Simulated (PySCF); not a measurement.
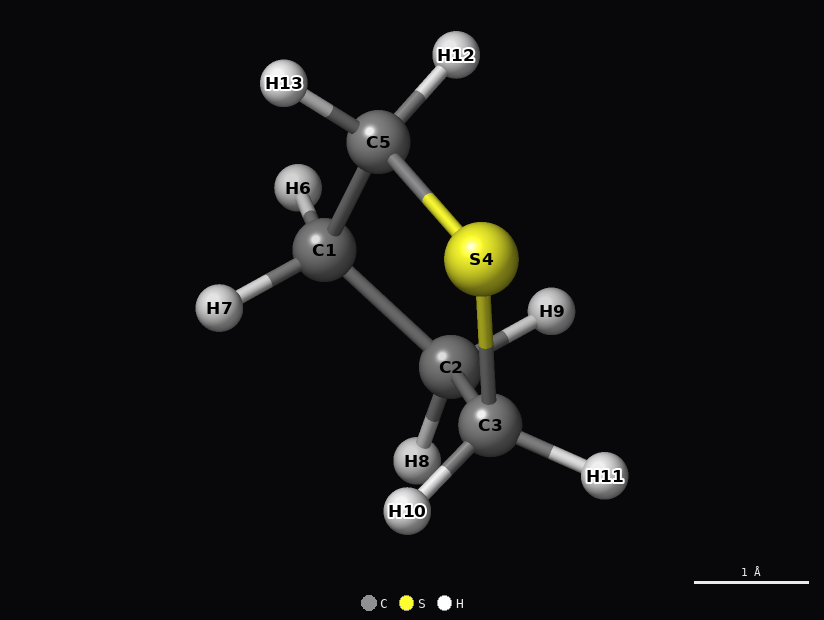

Orthographic view with a scale bar. The geometry was computed by an optimisation with PBE0-D3(BJ)/def2-SVP. No frequency run is at hand to confirm it as a minimum.

Reconstruct the coordinates (Å) as seen: x to the right, y up, z towards the viewer, origin at the mean of the atomic positions.

```xyz
13
C4H8S
C   -0.77   0.40  -0.57
C    0.34  -0.63  -0.76
C    0.68  -1.14   0.63
S    0.60   0.31   1.74
C   -0.30   1.34   0.52
H   -1.00   0.94  -1.50
H   -1.70  -0.11  -0.25
H    0.04  -1.45  -1.43
H    1.22  -0.14  -1.20
H   -0.05  -1.90   0.97
H    1.69  -1.59   0.69
H    0.38   2.11   0.12
H   -1.13   1.86   1.03
```

The PBE0-D3(BJ)/def2-SVP geometry optimisation behind this (13 atoms in its input) took 49 s (wall time) on one thread of Intel Xeon Platinum 8488C, with a peak memory of 0.48 GiB. The host was shared, so the time is rough.
